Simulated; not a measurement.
BGaH$_{3}$N

```yaml
atoms:
  - { symbol: B, position_ang: [-0.3198, -0.5263, 0.1245] }
  - { symbol: Ga, position_ang: [-0.2154, 0.4983, -2.4075] }
  - { symbol: N, position_ang: [-0.4922, 0.7152, -0.4922] }
  - { symbol: H, position_ang: [-0.4259, -0.7156, 1.3040] }
  - { symbol: H, position_ang: [-0.7231, 1.5327, 0.0648] }
  - { symbol: H, position_ang: [-0.0450, -1.4599, -0.6032] }
```

Geometry: B3LYP/6-31G*.

All numbers below come from an electronic-structure code, isolated molecule in a Gaussian basis; Kohn-Sham density functional theory, functional PBE0.

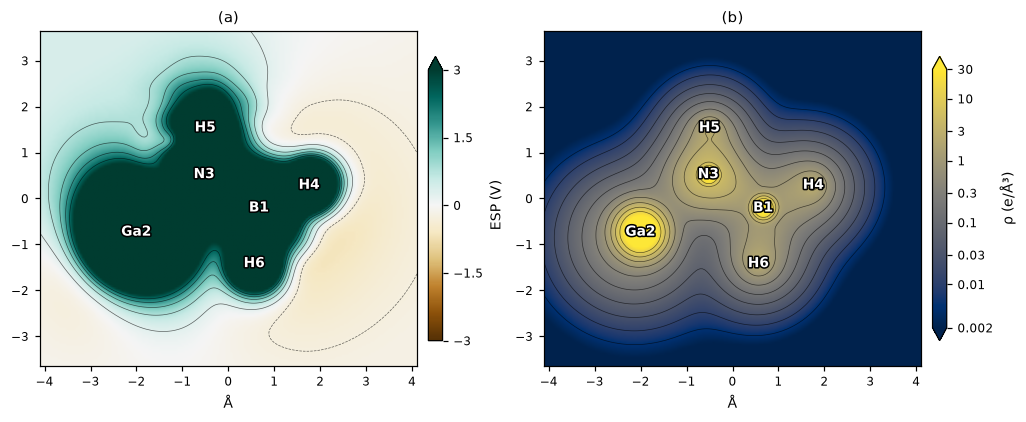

Figure 1. (a) molecular electrostatic potential; (b) total electron density on the molecular plane.

### Interpret the plot.

The plane passes through B, Ga, N and H nuclei.
B–N (1.40 Å): ρ at the midpoint is about 2 e/Å³.
Ga–N (1.95 Å): ρ at the midpoint is about 0.71 e/Å³.
N–H (1.02 Å): ρ is about 2.8 e/Å³ halfway.
B–H (1.20 Å): the density is about 1.2 e/Å³ at the midpoint.
In this plane, outside the dense part of the molecule, the potential is most negative (−0.6 V) near H6.

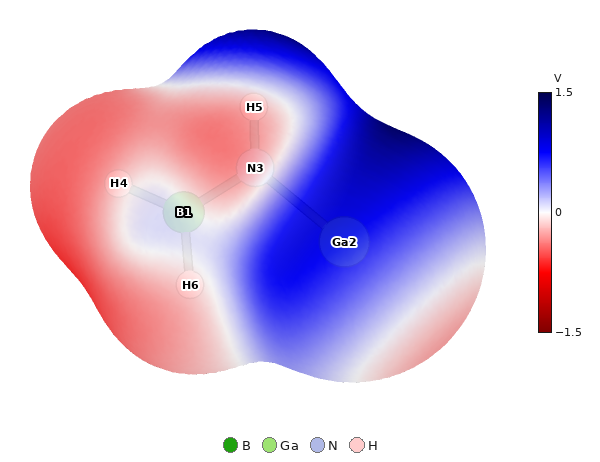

Figure 2. The molecular electrostatic potential painted on the density surface at 0.001 e/bohr³, seen across its widest extent; the colour scale runs from red (negative) to blue (positive).

### Where is the surface potential most negative and most positive?

The most negative region (about −0.6 V) lies over H4, the most positive (about +1.3 V) over Ga2.

### What dipole moment does the calculation give?

Its dipole moment is 1.78 D.

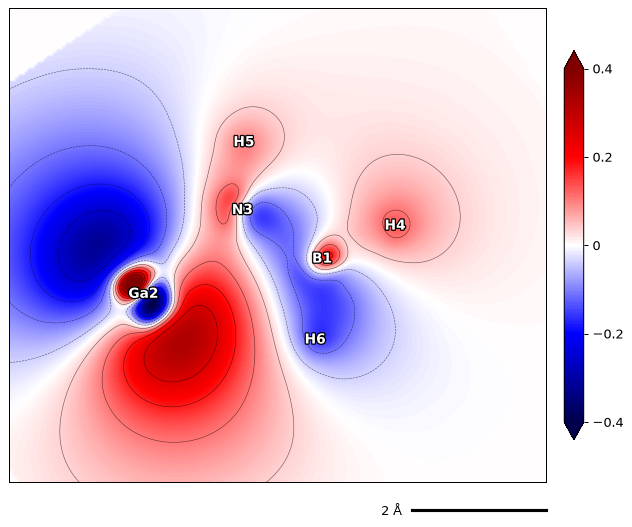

Figure 3. The LUMO on the molecular plane (values in Å⁻³ᐟ²; the overall sign is arbitrary).

### Where does this orbital lie, and at what energy?

It lies mainly on Ga2 (about 85 %); it is symmetric in the molecular plane (an in-plane orbital: σ, lone-pair or in-plane π type). Its energy is −1.29 eV.

Run time: the run behind this (6 atoms in its input) needed 9.9 s of wall time on one thread of Intel Xeon at 2.5 GHz (Skylake/Cascade Lake). Launch command: `dft run input.yaml --threads 1 --pin off --max-ram 2610MiB --events-out events.jsonl --progress --plain --runs-dir runs`. The host was shared, so the time is rough. The program was a development build.
